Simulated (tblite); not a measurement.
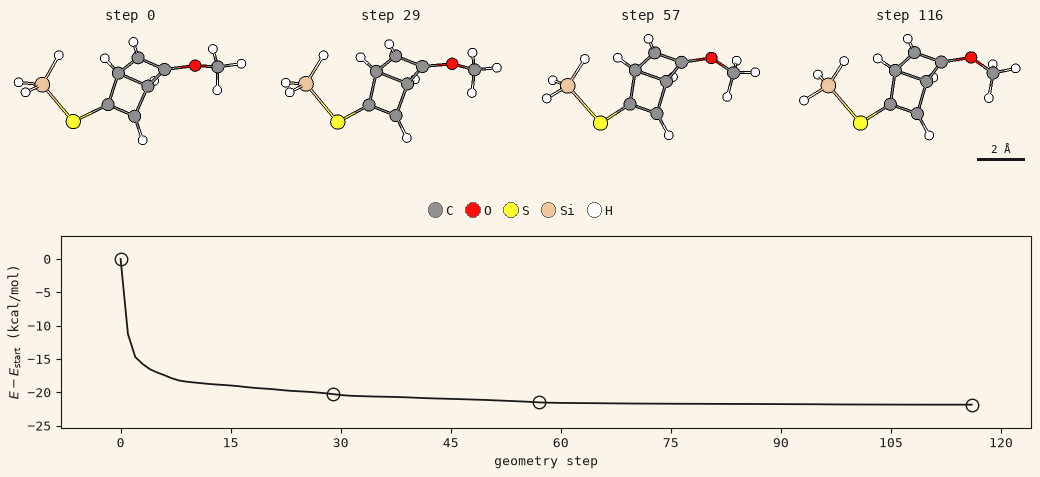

Frames of a relaxation of C7H10OSSi, marked on the history of the run. The picture is a ball-and-stick view, seen at a tilt.

Method: tblite 0.8.0, GFN2-xTB geometry optimisation, gas phase. 

What happens along the run?

An H atom moves most after the best rigid fit: 0.92 Å. Largest moves by element: H 0.92 Å, O 0.44 Å, S 0.39 Å, C 0.37 Å, Si 0.27 Å. Among the contacts that change: C–C 1.482 → 1.557 Å, C–C 1.440 → 1.512 Å, C–S 1.793 → 1.739 Å, C–O 1.392 → 1.343 Å. Among the angles between lasting bonds that change: S–Si–H 109.7° → 102.0°, O–C–C 137.6° → 131.1°, C–S–Si 107.8° → 101.4°. Among other motions, torsion angles change about S–Si by about 40°, C–O by about 35°. Over 116 geometry steps the energy falls by 21.8 kcal/mol. From step 0 to 29: an H atom moves most (0.34 Å), energy −20.3 kcal/mol. From step 29 to 57: H atoms move most (0.41 Å), energy −1.23 kcal/mol. From step 57 to 116: H atoms move most (0.33 Å), energy −0.34 kcal/mol.

```csv
step,"E − E(0), kcal/mol"
0,0.00
1,-11.24
2,-14.68
3,-15.73
4,-16.52
5,-17.02
6,-17.43
7,-17.88
8,-18.22
9,-18.39
10,-18.50
16,-19.05
21,-19.54
27,-20.03
32,-20.53
38,-20.69
43,-20.90
49,-21.10
55,-21.37
60,-21.57
66,-21.63
71,-21.67
77,-21.70
83,-21.72
88,-21.74
94,-21.77
99,-21.80
105,-21.82
110,-21.83
116,-21.83
```

The GFN2-xTB geometry optimisation behind this (20 atoms in its input) took 1.2 s on one thread of Arm Neoverse V1, with a peak memory of 0.18 GiB. The host was shared, so the time is rough.
